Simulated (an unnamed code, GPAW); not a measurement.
**Cutoff, mesh and smearing for Te/Nb(110)**

Aim: the settings at which the work function of Te/Nb(110) stops moving.

Program: GPAW 26.7.0 and the unnamed code. Level of theory: unnamed-code plane waves; slab in vacuum with a dipole correction, relaxation, in the first sound run; inputs show where later runs differ. Results are calculated unless marked as measured.

## 1. The structure

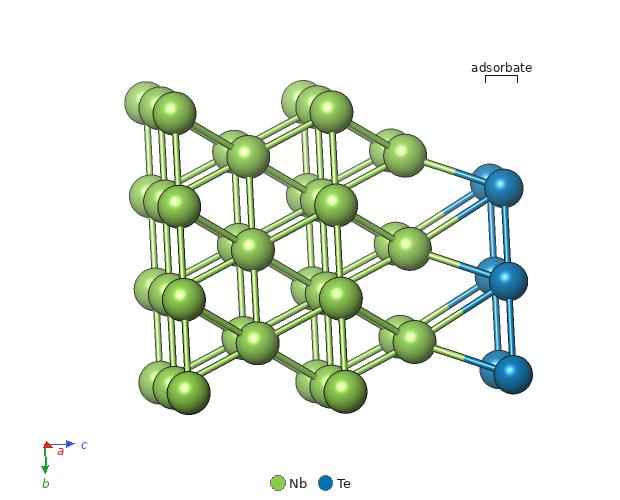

The starting structure, seen from the side, with the c axis across the page (niobium green, tellurium blue). 2×3×1 cells are drawn. Some periodic images of atoms are drawn too.

The cell holds 5 atoms: 4 Nb and 1 Te. Cell: a = 2.858 Å, b = 2.858 Å, c = 27.746 Å, α = 90.0°, β = 90.0°, γ = 70.5°. Vacuum lies along c.

## 2. Relaxing the atoms

Forces are removed first; all later runs use this geometry. The lowest 2 atoms are held at bulk positions and keep their forces.

File input.yaml:

```yaml
crystal:
  lattice:
    - [2.3334523779, -1.65, 0.0]
    - [2.3334523779, 1.65, 0.0]
    - [0.0, 0.0, 27.7458029992]
  atoms:
    - { symbol: Nb, position: [0.0, 0.0, 0.3243733836] }
    - { symbol: Nb, position: [0.5, 0.5, 0.4084744773] }
    - { symbol: Nb, position: [0.0, 0.0, 0.492575571] }
    - { symbol: Nb, position: [0.5, 0.5, 0.5766766647] }
    - { symbol: Te, position: [0.84, 0.84, 0.6756266164] }
kpoints:
  mp_grid: { grid: [12, 12, 1] }
hamiltonian:
  xc: pbe
scf:
  occupations: { method: fermi_dirac, width: 0.1 }
efield:
  axis: 3
  dipole_correction: true
  ramp_width: 0.05
relax:
  f_tol: 0.02
  max_steps: 60
  constraints: [{ sites: [0, 1] }]
output:
  write_potential: true
  write_density: true
  volumetric_format: npy
```

Run with:

```
dft run input.yaml --threads 4 --pin off --max-ram 8192MiB --backend cpu --events-out ev --progress --plain --runs-dir out
```

Numbers of over 12 decimals in the logs are rounded to 6 here.

The log of the run:

```text
Engine: dft, x86_64-unknown-linux-gnu
Pseudopotentials: kind: paw
Pseudopotential: Nb, paw, valence charge 13, recommended cutoff 420 eV (normal), Nb.paw
Pseudopotential: Te, paw, valence charge 16, recommended cutoff 420 eV (normal), Te.paw
Functional definition: PBE
  parameter kappa = 0.804
  parameter beta = 0.066725
  exchange = pbe_x(kappa = kappa, mu = beta*pi^2/3)
  correlation = pbe_c(beta = beta)
Crystal: 5 atoms, lattice volume = 213.654 Å³
Basis set: ecut = 420 eV, 4199 PW (Γ), exchange–correlation on 40×40×384 points (8 copies of the dense FFT grid, shifted against one another)
Bands: 41, of which v1, the nominal top of the filled ones, is band 34 counted from 1 (33 counted from 0)
Symmetry: 2 space group operations
Space group: Cm (ITA 8), of the structure as read, at distance tolerance 6.0e-5 Å
k-points: 43 of 144 (time reversal used)
Non-local potential: Nb, projectors of the file, l = 0: 3, l = 1: 2, l = 2: 2, l = 3: 1
Non-local potential: Te, projectors of the file, l = 0: 2, l = 1: 2, l = 2: 2, l = 3: 2
PAW form: soft (Blöchl's): semilocal exchange-correlation on the pseudo side does not see the compensation charge
PAW one-centre angular grid: Nb, 590 points (default); XC on 64 Gauss nodes
PAW one-centre angular grid: Te, 590 points (default); XC on 64 Gauss nodes
Initial density: superposition of atomic densities (neutral atoms: chi_scale 0, normalization atom), corrected by the library's trained network
Initial wavefunctions: pseudopotential atomic-orbital guess
Functional: x = pbe(κ = 0.804, μ = 0.219515), c = pbe(β = 0.066725)
SCF iter   1: F=—  HF=-25187.801408 eV  |F-HF|=—  |Δ(HF+E_count)|=         —  Δρ=1.27e-2  dr2=1.34e1  ethr=1.77e-3  p=0.001 e·Å  D=1.09e-3 V/Å  ΔV_dip=-0.03 eV  dr2_dipole=3.96e0  V_vac-E_F(+/−)=4.72/4.75 eV  ⟨swp⟩=8.2  Hψ=8066  notcnv=0
efield: sawtooth ramp at fractional position 0.9750 (placed from the atoms, in the widest stretch of the axis that holds none; the zero of the levels goes with the place), width 0.0500; the density the first Hamiltonian is built on has a dipole p = 0.001 e·Å; the dipole correction subtracts the counter field D = 1.09e-3 V/Å, which shifts the + side's vacuum level by -0.03 eV against the − side's; the planar-averaged density in the ramp window peaks in size at 7.2e-6 e/Å³
preconditioner: auto → LDOS  [metal: Δε(μ)=0.013 eV  Ē_g=4.553 eV  σ=0.100 eV  W_gap=0.03  n_scr=18 (ndim 8)  ℏωp=13.0 eV  f_vac=0.503  D(μ)=4.89/eV (n_scr^D=16)  β→1.0]
SCF iter   2: F=—  HF=-25187.494037 eV  |F-HF|=—  |Δ(HF+E_count)|=   3.07e-1  Δρ=4.38e-3  dr2=2.78e-1  ethr=1.77e-3  p=0.051 e·Å  D=4.28e-2 V/Å  ΔV_dip=-1.19 eV  dr2_dipole=3.66e-3  V_vac-E_F(+/−)=3.34/4.53 eV  ⟨swp⟩=3.1  Hψ=2591  notcnv=0
SCF iter   3: F=—  HF=-25187.486934 eV  |F-HF|=—  |Δ(HF+E_count)|=   7.10e-3  Δρ=1.53e-3  dr2=2.11e-2  ethr=4.09e-4  p=0.044 e·Å  D=3.71e-2 V/Å  ΔV_dip=-1.03 eV  dr2_dipole=3.30e-3  V_vac-E_F(+/−)=3.55/4.57 eV  ⟨swp⟩=2.2  Hψ=2725  notcnv=0
SCF iter   4: F=—  HF=-25187.484736 eV  |F-HF|=—  |Δ(HF+E_count)|=   2.20e-3  Δρ=3.84e-4  dr2=1.16e-3  ethr=3.10e-5  p=0.046 e·Å  D=3.89e-2 V/Å  ΔV_dip=-1.08 eV  dr2_dipole=4.48e-5  V_vac-E_F(+/−)=3.48/4.56 eV  ⟨swp⟩=2.2  Hψ=3027  notcnv=0
SCF iter   5: F=—  HF=-25187.484581 eV  |F-HF|=—  |Δ(HF+E_count)|=   1.54e-4  Δρ=1.11e-4  dr2=5.97e-5  ethr=1.71e-6  p=0.045 e·Å  D=3.85e-2 V/Å  ΔV_dip=-1.07 eV  dr2_dipole=1.46e-6  V_vac-E_F(+/−)=3.48/4.55 eV  ⟨swp⟩=2.7  Hψ=3178  notcnv=0
SCF iter   6: F=-25187.484584 eV  HF=-25187.484584 eV  |F-HF|=1.10e-7  |Δ(HF+E_count)|=   2.87e-6  Δρ=4.01e-5  dr2=4.30e-6  ethr=1.47e-8  p=0.045 e·Å  D=3.85e-2 V/Å  ΔV_dip=-1.07 eV  dr2_dipole=7.29e-8  V_vac-E_F(+/−)=3.48/4.55 eV  ⟨swp⟩=13.3  Hψ=17882  notcnv=0
SCF 1 converged in 6 iterations: F = -25187.484584 eV  dr2 = 4.30e-6
  Residual-converged pass: ⟨swp⟩=1.0  Hψ=1936  notcnv=0  max |occ|·‖R‖ = 7.1e-9 eV (tolerance 1.0e-8 eV)  dr2=4.30e-6  dr2_onsite=5.17e-8  max |Δocc| = 4.6e-11
  greatest PAW one-centre occupation: 0.998 electrons in one spin orbital (limit 2), on the Nb atom at site 1 (counted from 0), in its partial waves of l = 0
relax step   1: F+E_penalty+E_count = -25187.48458401 eV  Δ(F+E_penalty+E_count) = +0.000e0 eV  max|allowed force component| = 8.575e-1 eV/Å  Δτ_max = 0.0000 Å  (6 SCF iters, dr2 threshold 1.00e-5 eV, accepted)
Initial density: handed on by an earlier stage of this run
Initial wavefunctions: those handed on with the density
iter 1 solved again at ethr=1.41e-3 eV; its pass at ethr=3.10e-3 eV (dr2=9.56e-1 eV) is discarded
SCF iter   1: F=—  HF=-25187.709316 eV  |F-HF|=—  |Δ(HF+E_count)|=         —  Δρ=9.25e-3  dr2=9.82e-1  ethr=1.41e-3  p=0.045 e·Å  D=3.85e-2 V/Å  ΔV_dip=-1.07 eV  dr2_dipole=5.21e-3  V_vac-E_F(+/−)=3.44/4.51 eV  ⟨swp⟩=1.0  Hψ=7480  notcnv=0
efield: sawtooth ramp at fractional position 0.9750 (handed on by an earlier solve), width 0.0500; the density the first Hamiltonian is built on has a dipole p = 0.045 e·Å; the dipole correction subtracts the counter field D = 3.85e-2 V/Å, which shifts the + side's vacuum level by -1.07 eV against the − side's; the planar-averaged density in the ramp window peaks in size at 2.9e-6 e/Å³
preconditioner: auto → LDOS  [metal: Δε(μ)=0.003 eV  Ē_g=4.683 eV  σ=0.100 eV  W_gap=0.01  n_scr=18 (ndim 8)  ℏωp=13.0 eV  f_vac=0.511  D(μ)=5.49/eV (n_scr^D=18)  β→1.0]
SCF iter   2: F=—  HF=-25187.656783 eV  |F-HF|=—  |Δ(HF+E_count)|=   5.25e-2  Δρ=3.24e-3  dr2=7.49e-2  ethr=1.41e-3  p=0.062 e·Å  D=5.28e-2 V/Å  ΔV_dip=-1.47 eV  dr2_dipole=3.86e-3  V_vac-E_F(+/−)=3.09/4.56 eV  ⟨swp⟩=2.8  Hψ=2788  notcnv=0
SCF iter   3: F=—  HF=-25187.650134 eV  |F-HF|=—  |Δ(HF+E_count)|=   6.65e-3  Δρ=2.05e-3  dr2=3.59e-2  ethr=1.10e-4  p=0.053 e·Å  D=4.51e-2 V/Å  ΔV_dip=-1.25 eV  dr2_dipole=6.59e-4  V_vac-E_F(+/−)=3.30/4.55 eV  ⟨swp⟩=2.9  Hψ=3577  notcnv=0
SCF iter   4: F=—  HF=-25187.645011 eV  |F-HF|=—  |Δ(HF+E_count)|=   5.12e-3  Δρ=5.76e-4  dr2=3.89e-3  ethr=5.28e-5  p=0.055 e·Å  D=4.67e-2 V/Å  ΔV_dip=-1.30 eV  dr2_dipole=2.45e-4  V_vac-E_F(+/−)=3.25/4.55 eV  ⟨swp⟩=2.2  Hψ=2653  notcnv=0
SCF iter   5: F=—  HF=-25187.644593 eV  |F-HF|=—  |Δ(HF+E_count)|=   4.18e-4  Δρ=1.76e-4  dr2=3.71e-4  ethr=5.71e-6  p=0.055 e·Å  D=4.69e-2 V/Å  ΔV_dip=-1.30 eV  dr2_dipole=1.01e-5  V_vac-E_F(+/−)=3.24/4.55 eV  ⟨swp⟩=2.0  Hψ=2240  notcnv=0
SCF iter   6: F=-25187.644543 eV  HF=-25187.644552 eV  |F-HF|=9.08e-6  |Δ(HF+E_count)|=   4.05e-5  Δρ=3.43e-5  dr2=1.13e-5  ethr=6.76e-8  p=0.056 e·Å  D=4.71e-2 V/Å  ΔV_dip=-1.31 eV  dr2_dipole=7.71e-7  V_vac-E_F(+/−)=3.24/4.55 eV  ⟨swp⟩=12.2  Hψ=17600  notcnv=0
[...]
preconditioner: auto → LDOS  [metal: Δε(μ)=0.031 eV  Ē_g=4.745 eV  σ=0.100 eV  W_gap=0.08  n_scr=18 (ndim 8)  ℏωp=13.0 eV  f_vac=0.518  D(μ)=5.13/eV (n_scr^D=18)  β→1.0]
SCF iter   2: F=—  HF=-25187.661851 eV  |F-HF|=—  |Δ(HF+E_count)|=   3.41e-2  Δρ=2.79e-3  dr2=4.19e-2  ethr=1.14e-3  p=0.052 e·Å  D=4.38e-2 V/Å  ΔV_dip=-1.21 eV  dr2_dipole=1.33e-2  V_vac-E_F(+/−)=3.33/4.55 eV  ⟨swp⟩=2.1  Hψ=2125  notcnv=0
SCF iter   3: F=—  HF=-25187.661731 eV  |F-HF|=—  |Δ(HF+E_count)|=   1.20e-4  Δρ=2.27e-3  dr2=2.17e-2  ethr=6.16e-5  p=0.059 e·Å  D=5.00e-2 V/Å  ΔV_dip=-1.39 eV  dr2_dipole=6.94e-4  V_vac-E_F(+/−)=3.16/4.55 eV  ⟨swp⟩=2.6  Hψ=3675  notcnv=0
SCF iter   4: F=—  HF=-25187.656287 eV  |F-HF|=—  |Δ(HF+E_count)|=   5.44e-3  Δρ=3.40e-4  dr2=5.87e-4  ethr=3.20e-5  p=0.055 e·Å  D=4.65e-2 V/Å  ΔV_dip=-1.29 eV  dr2_dipole=9.18e-5  V_vac-E_F(+/−)=3.26/4.55 eV  ⟨swp⟩=2.1  Hψ=3121  notcnv=0
SCF iter   5: F=—  HF=-25187.656163 eV  |F-HF|=—  |Δ(HF+E_count)|=   1.24e-4  Δρ=8.55e-5  dr2=4.12e-5  ethr=8.63e-7  p=0.056 e·Å  D=4.70e-2 V/Å  ΔV_dip=-1.31 eV  dr2_dipole=7.96e-6  V_vac-E_F(+/−)=3.25/4.55 eV  ⟨swp⟩=3.0  Hψ=3573  notcnv=0
SCF iter   6: F=-25187.656173 eV  HF=-25187.656173 eV  |F-HF|=6.98e-7  |Δ(HF+E_count)|=   1.03e-5  Δρ=2.21e-5  dr2=2.44e-6  ethr=5.53e-9  p=0.056 e·Å  D=4.70e-2 V/Å  ΔV_dip=-1.30 eV  dr2_dipole=8.40e-8  V_vac-E_F(+/−)=3.25/4.55 eV  ⟨swp⟩=12.5  Hψ=15880  notcnv=0
SCF 3 converged in 6 iterations: F = -25187.656173 eV  dr2 = 2.44e-6
  Residual-converged pass: ⟨swp⟩=1.0  Hψ=1935  notcnv=0  max |occ|·‖R‖ = 7.1e-9 eV (tolerance 1.0e-8 eV)  dr2=2.44e-6  dr2_onsite=1.64e-8  max |Δocc| = 1.1e-10
relax step   3: F+E_penalty+E_count = -25187.65617275 eV  Δ(F+E_penalty+E_count) = -1.163e-2 eV  max|allowed force component| = 1.798e-1 eV/Å  Δτ_max = 0.1797 Å  (6 SCF iters, dr2 threshold 3.76e-6 eV, accepted)
[...]
relax step   4: F+E_penalty+E_count = -25187.66455939 eV  Δ(F+E_penalty+E_count) = -8.387e-3 eV  max|allowed force component| = 4.348e-2 eV/Å  Δτ_max = 0.1240 Å  (6 SCF iters, dr2 threshold 2.64e-6 eV, accepted)
SCF iter   1: F=—  HF=-25187.665208 eV  |F-HF|=—  |Δ(HF+E_count)|=         —  Δρ=5.67e-4  dr2=2.54e-3  ethr=2.72e-5  p=0.057 e·Å  D=4.83e-2 V/Å  ΔV_dip=-1.34 eV  dr2_dipole=4.23e-4  V_vac-E_F(+/−)=3.21/4.55 eV  ⟨swp⟩=2.8  Hψ=3424  notcnv=0
efield: sawtooth ramp at fractional position 0.9750 (handed on by an earlier solve), width 0.0500; the density the first Hamiltonian is built on has a dipole p = 0.057 e·Å; the dipole correction subtracts the counter field D = 4.83e-2 V/Å, which shifts the + side's vacuum level by -1.34 eV against the − side's; the planar-averaged density in the ramp window peaks in size at 4.1e-6 e/Å³
preconditioner: auto → LDOS  [metal: Δε(μ)=0.006 eV  Ē_g=4.748 eV  σ=0.100 eV  W_gap=0.01  n_scr=18 (ndim 8)  ℏωp=13.0 eV  f_vac=0.516  D(μ)=5.24/eV (n_scr^D=18)  β→1.0]
SCF iter   2: F=—  HF=-25187.665077 eV  |F-HF|=—  |Δ(HF+E_count)|=   1.30e-4  Δρ=1.77e-4  dr2=1.17e-4  ethr=3.74e-6  p=0.057 e·Å  D=4.82e-2 V/Å  ΔV_dip=-1.34 eV  dr2_dipole=1.58e-5  V_vac-E_F(+/−)=3.22/4.55 eV  ⟨swp⟩=1.9  Hψ=2513  notcnv=0
SCF iter   3: F=—  HF=-25187.665066 eV  |F-HF|=—  |Δ(HF+E_count)|=   1.11e-5  Δρ=7.60e-5  dr2=1.61e-5  ethr=1.73e-7  p=0.057 e·Å  D=4.83e-2 V/Å  ΔV_dip=-1.34 eV  dr2_dipole=4.21e-7  V_vac-E_F(+/−)=3.21/4.55 eV  ⟨swp⟩=2.1  Hψ=3126  notcnv=0
SCF iter   4: F=—  HF=-25187.665063 eV  |F-HF|=—  |Δ(HF+E_count)|=   3.33e-6  Δρ=1.56e-5  dr2=1.09e-6  ethr=2.37e-8  p=0.057 e·Å  D=4.83e-2 V/Å  ΔV_dip=-1.34 eV  dr2_dipole=1.27e-8  V_vac-E_F(+/−)=3.21/4.55 eV  ⟨swp⟩=2.7  Hψ=3176  notcnv=0
SCF iter   5: F=—  HF=-25187.665063 eV  |F-HF|=—  |Δ(HF+E_count)|=   2.04e-7  Δρ=5.13e-6  dr2=1.57e-7  ethr=1.47e-10  p=0.057 e·Å  D=4.83e-2 V/Å  ΔV_dip=-1.34 eV  dr2_dipole=6.48e-9  V_vac-E_F(+/−)=3.21/4.55 eV  ⟨swp⟩=11.7  Hψ=14380  notcnv=0
SCF iter   6: F=-25187.665063 eV  HF=-25187.665063 eV  |F-HF|=4.92e-9  |Δ(HF+E_count)|=   2.38e-8  Δρ=1.64e-6  dr2=1.16e-8  ethr=1.47e-10  p=0.057 e·Å  D=4.83e-2 V/Å  ΔV_dip=-1.34 eV  dr2_dipole=3.57e-9  V_vac-E_F(+/−)=3.21/4.55 eV  ⟨swp⟩=10.2  Hψ=12503  notcnv=0
SCF 5 converged in 6 iterations: F = -25187.665063 eV  dr2 = 1.16e-8
relax step   5: F+E_penalty+E_count = -25187.66506316 eV  Δ(F+E_penalty+E_count) = -5.038e-4 eV  max|allowed force component| = 4.920e-3 eV/Å  Δτ_max = 0.0240 Å  (6 SCF iters, accepted)
NSCF: frozen V_eff on 43 k-points
the band table was solved once a step of the walk had ended and its energy, with any forces and stress, was formed, with the checks that follow a solve (9308 applications of the Hamiltonian). They found nothing against the state; the energy, forces and stress were not computed again (output.eigenvalues in the input reference)
WARN: The output density's exchange-correlation potential varies sharply where the density is thin. Do not read a vacuum level from v_tot or v_xc, or from such a field of the output density. On a cell that repeats whose density bears no net charge and no dipole along the vacuum's axis use v_es (v_loc + v_h of the components); under efield.dipole_correction with no amplitude use v_es + v_field, which holds any externa [...]
SCF converged after 6 iterations
Free energy (F): -25187.665063 eV
Harris-Foulkes:  -25187.665063 eV  (|F-HF|=4.92e-9)
Internal energy: -25187.493249 eV  (E = F + TS)
E sigma→0 (E₀):  -25187.579156 eV
Entropy (-TS):   -0.171814 eV (-34.363 meV/atom)
Fermi energy:    5.665605 eV
Dipole field:    D = 0.048344 V/Å  (p = 0.057081 e·Å, saw-weighted, corrected)
Work function:   Φ+ = 3.2135 eV   Φ− = 4.5548 eV
Levels:          The Fermi level and band energies are counted from a zero that moves with the ramp; work functions are not
--- Per-component energies (eV) ---
  E_band       = -1242.379876
  E_kinetic    = 1763.219939
  E_local      = -86213.478330  (includes V_loc(G=0)·N_el)
  E_nonlocal   = 170.845875
  E_hartree    = 42402.730758
  E_xc         = -827.721410
  E_vxc        = -957.646308  (∫ρ·V_xc dr)
  E_paw        = -16956.355889  (= ΣΔE_a)
  E_vpaw       = -810.721546  (= ΣTr[D̂ρ^β])
  E_aug_tail   = -0.000155  (compensation charges beyond the density's cutoff)
  E_efield     = 0.001380  (sawtooth field / dipole correction)
  E_vefield    = -0.067863  (∫n·V_field dr)
  E_ewald      = 34473.264583
  E_smearing   = -0.171814  (= −TS)
  E_closure    = 0.000000  (closes the sum)
  Σ components = -25187.665063   (vs F -25187.665063, Δ=0.00e0)
--- Forces (eV/Å), atoms counted from 1 ---
  atom   1  Nb     0.01635261     0.00000000     0.27472526
  atom   2  Nb    -0.01481107     0.00000000    -0.27510777
  atom   3  Nb    -0.00400951     0.00000000    -0.00181919
  atom   4  Nb     0.00491964     0.00000000     0.00181444
  atom   5  Te    -0.00244803     0.00000000     0.00035840
  max |Σ_I F_I| component: 2.89e-5 eV/Å
--- Band table (eV; the first three rows and the last of 43) ---
  k-point 0: bands = [... 30 lower, 5.2519, 5.6687, 5.6979, 5.8705, 6.2640, 6.9528, 7.1630, 7.8174, ... 3 higher]
  k-point 1: bands = [... 30 lower, 5.1828, 5.4785, 5.6369, 5.7930, 6.2278, 6.5952, 7.1431, 7.6942, ... 3 higher]
  k-point 2: bands = [... 30 lower, 4.9432, 5.0921, 5.3055, 5.3945, 5.8797, 6.4724, 6.7523, 7.4957, ... 3 higher]
  k-point 42: bands = [... 30 lower, 4.2111, 4.4827, 5.6472, 5.7293, 6.6290, 7.4269, 7.5542, 7.8828, ... 3 higher]
--- Relaxed structure (5 steps of the walk, 5 accepted, 0 SCFs on fresh bases) ---
  F+E_penalty+E_count = -25187.66506316 eV   max|allowed force component| = 4.920e-3 eV/Å
  atoms:
    - { symbol: Nb, position: [0.0, 0.0, 0.3243733836] }
    - { symbol: Nb, position: [0.5, 0.5, 0.408474] }
    - { symbol: Nb, position: [0.00187578, 0.00187578, 0.492686] }
    - { symbol: Nb, position: [0.505720, 0.505720, 0.577315] }
    - { symbol: Te, position: [0.865728, 0.865728, 0.663475] }
```

The job ended after 22 s (4 threads of AMD EPYC 9R14 (Zen 4), shared host; peak memory 0.76 GiB).

The steps of the relaxation:

| step | energy less that of the first step (eV) | largest force component (eV/Å) |
| --- | --- | --- |
| 1 | 0.0000 | 0.8575 |
| 2 | -0.1600 | 0.2452 |
| 3 | -0.1716 | 0.1798 |
| 4 | -0.1800 | 0.0435 |
| 5 | -0.1805 | 0.0049 |

Forces are held to the 2 operations that the run works with; a distortion that breaks them can't arise in this run.

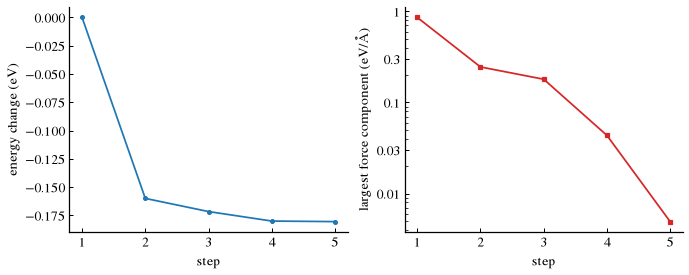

Energy and largest force along the relaxation.

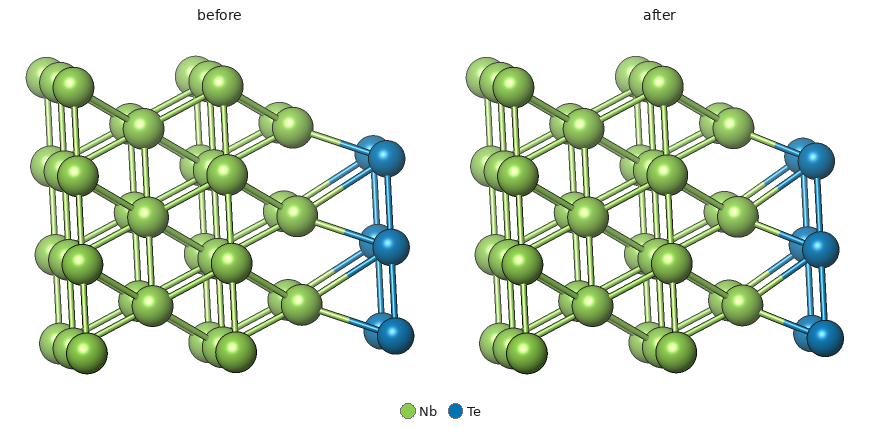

The structure before and after the relaxation, drawn at the same scale.

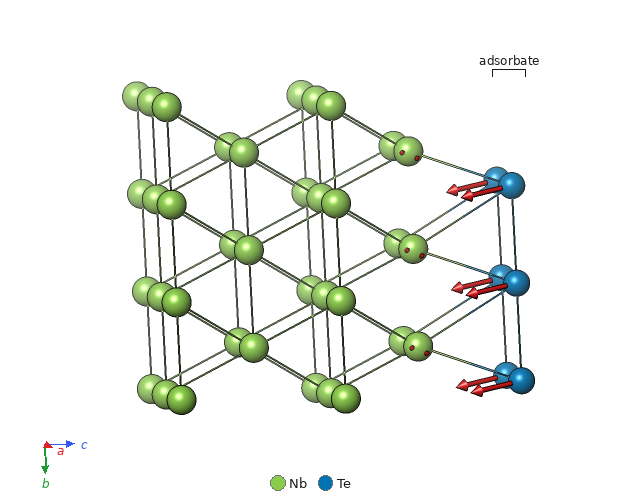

Displacements in the relaxation, exaggerated; the longest in the cell stands for 0.36 Å. 2×3×1 cells are drawn. Some periodic images of atoms are drawn too.

The atoms that moved most (Å):

| atom | dx | dy | dz | length |
| --- | --- | --- | --- | --- |
| Te5 | 0.120 | 0.000 | -0.337 | 0.358 |
| Nb4 | 0.027 | 0.000 | 0.018 | 0.032 |
| Nb3 | 0.009 | 0.000 | 0.003 | 0.009 |

The relaxed structure:

```cif
data_structure
_symmetry_space_group_name_H-M 'P 1'
_symmetry_Int_Tables_number 1
_cell_length_a 2.8579
_cell_length_b 2.8579
_cell_length_c 27.7458
_cell_angle_alpha 90.000
_cell_angle_beta 90.000
_cell_angle_gamma 70.529
_cell_volume 213.65
loop_
_atom_site_label
_atom_site_type_symbol
_atom_site_fract_x
_atom_site_fract_y
_atom_site_fract_z
_atom_site_occupancy
Nb1 Nb 0.00000 0.00000 0.32437 1
Nb2 Nb 0.50000 0.50000 0.40847 1
Nb3 Nb 0.00188 0.00188 0.49269 1
Nb4 Nb 0.50572 0.50572 0.57732 1
Te5 Te 0.86573 0.86573 0.66348 1
```

Numbers from this step:

- free energy: -25187.6651 eV
- smearing term TS: 0.1718 eV
- symmetry operations: 2
- upper work function: 3.213 eV
- lower work function: 4.555 eV
- dipole along the normal: 0.05708 e·Å
- dipole field: 0.04834 V/Å
- vacuum level above: 8.879 eV
- vacuum level below: 10.22 eV

The electrostatic potential energy of an electron (with the applied field's), less the Fermi level, planar mean oscillates, so the rows of the table below give means over windows of 2.31 Å about each position, cut where the curve ends. Its maxima inside the range that stand out by 2 % of the span (Å: eV): 2.2: 4.55, 10.1: -1.20, 12.6: -1.23, 14.9: -1.00, 17.2: -2.40, 18.4: -2.71. Its minima: 9.0: -21.8, 11.3: -21.5, 13.7: -21.5, 16.0: -22.0, 17.8: -8.00, 18.9: -7.55.

Table of electrostatic potential energy of an electron (with the applied field's), less the Fermi level, planar mean by z; means over each step:

```csv
z (Å),"electrostatic potential energy of an electron (with the applied field's), less the Fermi level, planar mean (eV)"
1.16,4.45
3.46,4.55
5.77,4.44
8.08,-6.73
10.39,-10.9
12.70,-10.8
15.01,-10.8
17.32,-7.47
19.63,-1.11
21.94,3.20
24.25,3.21
26.56,3.28
```

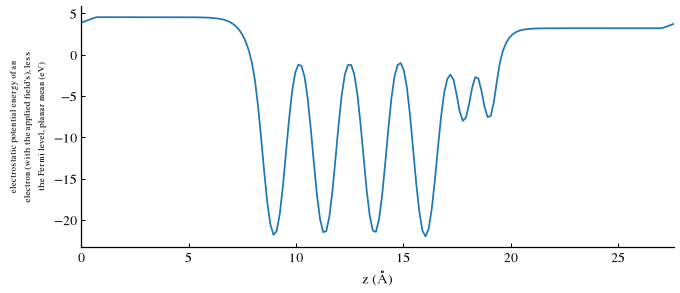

Electrostatic potential energy of an electron (with the applied field's), less the Fermi level, planar mean against z.

(Part 1 of 3 ends here.)

[Logs are printed without paths, hosts, clocks, repeated set-up lines and the standing remarks that a program may print on its own settings, such as how far it seeks lower states.]

[Hosts, paths, dates, database ids (printed as entryN), source tags and the programs' standing remarks are cut or masked in the printed files.]
